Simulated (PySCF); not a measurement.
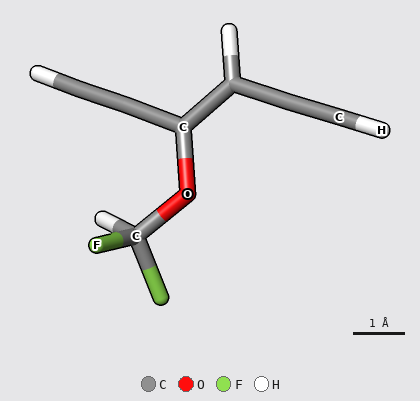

Figure 1. The structure (stick view, seen at a tilt).

# NMR shielding calculation, with input and output: C7H4F2O

- system: C7H4F2O
- method: GIAO PBE0/pcSseg-1 NMR shielding, non-relativistic, gas phase (PySCF 2.14.0)

The geometry comes from this level: GFN2-xTB, NEB image 6 of 0 to 8. It belongs to a series of runs on one base structure; here: NEB image 6 of 0 to 8. Figures and captions count atoms from 1; the log counts them from 0 in places.

**Input file**
```
{"job": {"kind": "nmr", "xc": "PBE0", "basis": "pcSseg-1", "pop": false}, "charge": 0, "multiplicity": 1}
C      3.109000    -1.526100    -0.114300
C      2.342900    -0.602400    -0.049200
C      1.473400     0.495800     0.021300
C      0.148600     0.385300     0.232600
C     -0.685600     1.524800     0.279900
C     -1.426700     2.470800     0.312900
O     -0.410100    -0.880000     0.387800
C     -1.719500    -0.978900     0.675800
F     -1.903700    -1.217300     2.000700
F     -2.234200    -2.044200     0.038500
H      3.771100    -2.337800    -0.168900
H      1.900500     1.480300    -0.105800
H     -2.047500     3.316300     0.331500
H     -2.318500    -0.087000     0.415100
```

The first line tells a small driver script what to run in PySCF; the rest is the geometry in Å.

Machine: 1 CPU thread, shared host.

Command:
```bash
OMP_NUM_THREADS=1 python <driver script> task.json out
```

**Log**
```
coarse grid: 13344 points
cycle   1  E = -543.0049845010  dE =  1.870e+00  |g| = 9.192e-01  |ddm| = 3.879e+00
cycle   2  E = -542.8584816661  dE =  1.465e-01  |g| = 1.309e+00  |ddm| = 1.619e+00
cycle   3  E = -543.1527610002  dE = -2.943e-01  |g| = 1.803e-01  |ddm| = 9.840e-01
cycle   4  E = -543.1582602177  dE = -5.499e-03  |g| = 1.127e-01  |ddm| = 2.179e-01
cycle   5  E = -543.1612263114  dE = -2.966e-03  |g| = 2.580e-02  |ddm| = 8.604e-02
cycle   6  E = -543.1613678632  dE = -1.416e-04  |g| = 1.041e-02  |ddm| = 3.341e-02
cycle   7  E = -543.1613946653  dE = -2.680e-05  |g| = 2.768e-03  |ddm| = 1.044e-02
cycle   8  E = -543.1613963090  dE = -1.644e-06  |g| = 8.593e-04  |ddm| = 2.961e-03
final grid: 134360 points
cycle   9  E = -543.2479740112  dE = -4.333e-05  |g| = 1.022e-02  |ddm| = 6.561e-02
cycle  10  E = -543.2479529172  dE =  2.109e-05  |g| = 1.503e-02  |ddm| = 1.837e-02
cycle  11  E = -543.2479923504  dE = -3.943e-05  |g| = 1.979e-03  |ddm| = 1.184e-02
cycle  12  E = -543.2479931685  dE = -8.181e-07  |g| = 6.686e-04  |ddm| = 1.965e-03
cycle  13  E = -543.2479932644  dE = -9.591e-08  |g| = 2.177e-04  |ddm| = 6.220e-04
cycle  14  E = -543.2479932740  dE = -9.555e-09  |g| = 9.951e-05  |ddm| = 2.072e-04
cycle  15  E = -543.2479932759  dE = -1.908e-09  |g| = 2.415e-05  |ddm| = 8.112e-05
cycle  16  E = -543.2479932760  dE = -1.228e-10  |g| = 1.026e-05  |ddm| = 2.380e-05
```

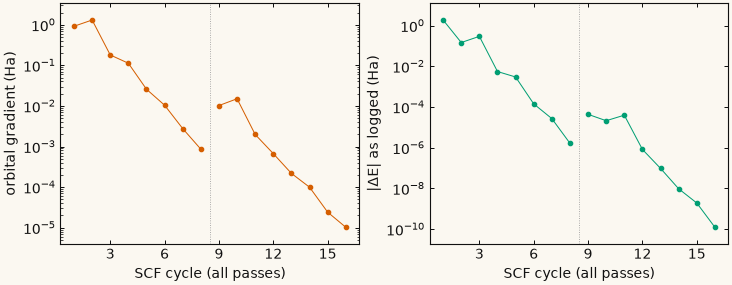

Figure 2. Convergence of the self-consistent field: orbital gradient and size of the energy change against the SCF cycle. The dotted line marks the change from a coarse to the final integration grid. The first 8 cycles use a coarse grid, the final grid takes over at cycle 9, and the field converges after 16 cycles in all.

```
converged SCF energy = -543.2479932760

GIAO shielding tensors (ppm)
atom      isotropic    diamagn.    paramagn.     s11        s22        s33       span
  0 C       81.819     259.507    -177.688     29.122     41.807    174.529    145.407
  1 C      106.557     248.271    -141.714      3.983     17.085    298.603    294.620
  2 C       77.096     258.671    -181.575    -19.658     99.095    151.851    171.509
  3 C       36.345     250.409    -214.064    -65.807     73.054    101.788    167.595
  4 C      108.372     254.568    -146.196     12.014     16.082    297.019    285.004
  5 C       85.910     257.706    -171.796     22.558     45.711    189.462    166.904
  6 O      153.846     401.505    -247.659    106.219    117.855    237.464    131.244
  7 C       63.591     237.550    -173.959     47.358     69.199     74.216     26.858
  8 F      261.092     469.626    -208.534    166.293    271.317    345.665    179.372
  9 F      278.274     469.108    -190.834    180.537    309.270    345.015    164.478
 10 H       28.102      34.098      -5.996     24.672     25.142     34.492      9.820
 11 H       25.977      27.572      -1.595     22.017     26.569     29.345      7.328
 12 H       28.250      33.210      -4.960     24.563     24.884     35.302     10.739
 13 H       24.344      27.047      -2.703     20.568     23.876     28.587      8.019
```

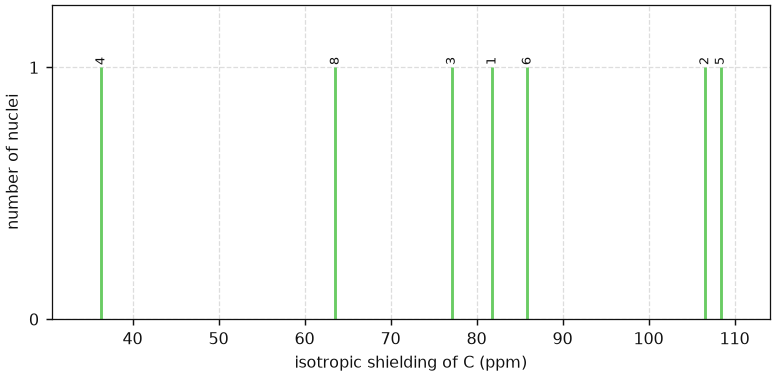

Figure 3. Isotropic shieldings of the carbon nuclei in this fixed geometry, labelled by atom number; shielding grows to the right, so chemical shift grows to the left. The least shielded is C4 (36.3 ppm), the most shielded C5 (108.4 ppm).

**Results in brief**

| quantity | value |
| --- | --- |
| outcome | converged |
| total energy | −543.247993 hartree |
| HOMO | −6.99 eV |
| LUMO | −1.99 eV |
| dipole moment | 3.02 D |
| isotropic shielding, C | 36.3 to 108.4 ppm |
| isotropic shielding, O | 153.8 ppm |
| isotropic shielding, F | 261.1 to 278.3 ppm |
| isotropic shielding, H | 24.3 to 28.2 ppm |
| wall time | 67 s |
| peak memory | 0.84 GiB |

Hardware used: one thread of AMD EPYC. The machine was shared with other jobs.
